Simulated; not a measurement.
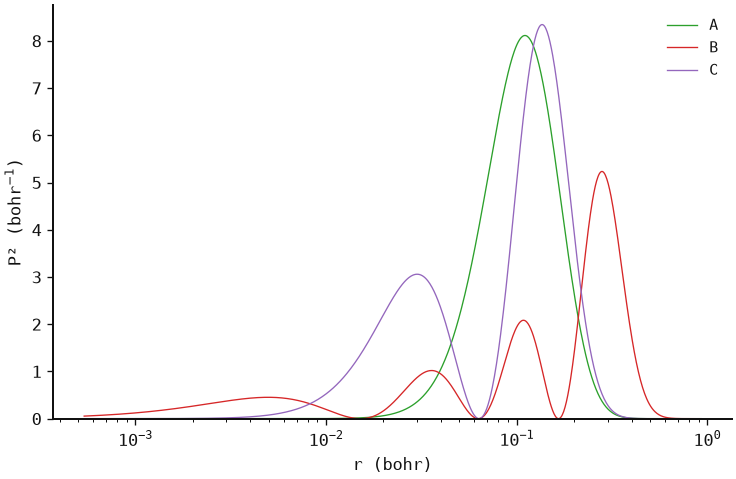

System: the neptunium ion Np⁶²⁺, configuration [Ar] 3d10 4s2 4p1 (high spin). Computed with the in-house radial solver: scalar-relativistic Kohn-Sham, LDA (Slater exchange, VWN5 correlation), spin-polarised, spherical densities, finite nucleus.

```
Z 93
configuration [Ar] 3d10 4s2 4p1
relativity scalar-relativistic
functional lda,vwn5
spin polarised
nucleus finite rms 5.7436 fm
c 137.035999084
```

The plot shows the radial probability densities P² of 3p up, 3d up and 4s up.

### Which curve belongs to which orbital?

A is 3d up; B is 4s up; C is 3p up. 3d up: outer maximum at 0.110 bohr, ⟨r⟩ = 0.132 bohr, 0 nodes, eigenvalue −7301 eV; 3p up: outer maximum at 0.136 bohr, ⟨r⟩ = 0.146 bohr, 1 node, eigenvalue −8177 eV; 4s up: outer maximum at 0.280 bohr, ⟨r⟩ = 0.282 bohr, 3 nodes, eigenvalue −4571 eV.

Cost: the run behind this took 0.17 s (wall time) on one thread (processor not recorded).
